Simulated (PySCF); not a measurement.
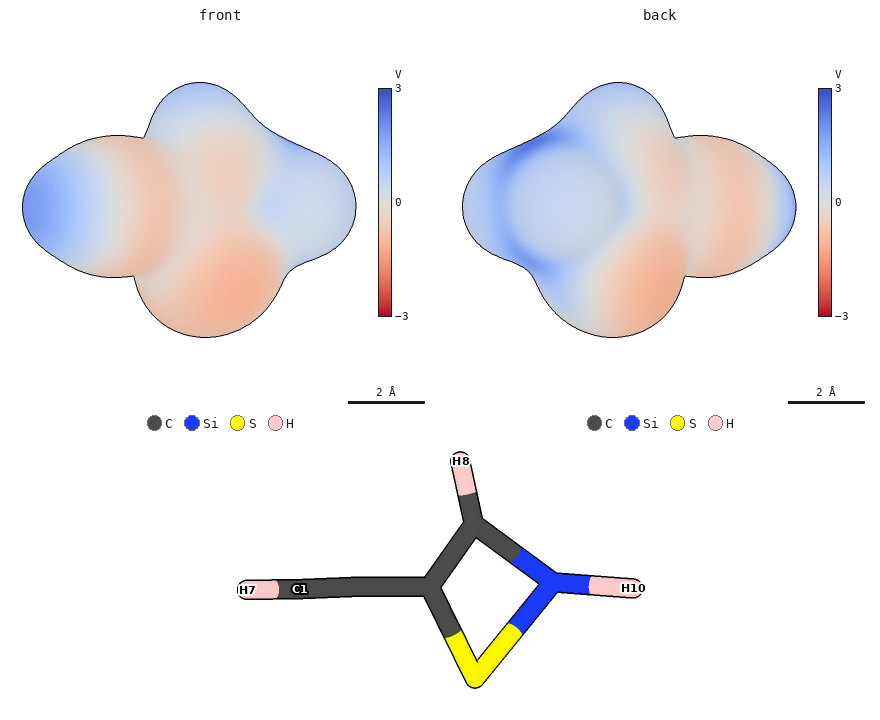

*C₄H₄SSi. The molecular electrostatic potential painted on the density surface at 0.002 e/bohr³, seen from the front and from behind; red is negative and blue positive. The bare structure is drawn below in the same view.*

Geometry: GFN2-xTB.

Theory: PySCF, PBE0/pcSseg-1, SCF density, gas phase, non-relativistic.

```yaml
atoms:
  - { symbol: C, position_ang: [2.9522, 0.1352, -0.0576] }
  - { symbol: C, position_ang: [1.7543, 0.0737, 0.0331] }
  - { symbol: C, position_ang: [0.3613, -0.0092, 0.0915] }
  - { symbol: C, position_ang: [-0.4751, 0.1544, 1.1428] }
  - { symbol: Si, position_ang: [-2.0972, -0.1423, 0.2669] }
  - { symbol: S, position_ang: [-0.6074, -0.3811, -1.3573] }
  - { symbol: H, position_ang: [3.9982, 0.1940, -0.1133] }
  - { symbol: H, position_ang: [-0.1598, 0.3869, 2.1459] }
  - { symbol: H, position_ang: [-2.7751, -1.4103, 0.4825] }
  - { symbol: H, position_ang: [-2.9425, 1.0033, -0.0283] }
```

Q: Where is the surface potential most negative and most positive?

A: The most negative region (about −1.1 V) lies over S6, the most positive (about +2.2 V) over Si5.

Time and hardware: the PBE0/pcSseg-1 NMR shielding run behind this (10 atoms in its input) took 33 s of wall time on one thread of Arm Neoverse N1, with a peak memory of 0.67 GiB. The host was shared with other jobs.
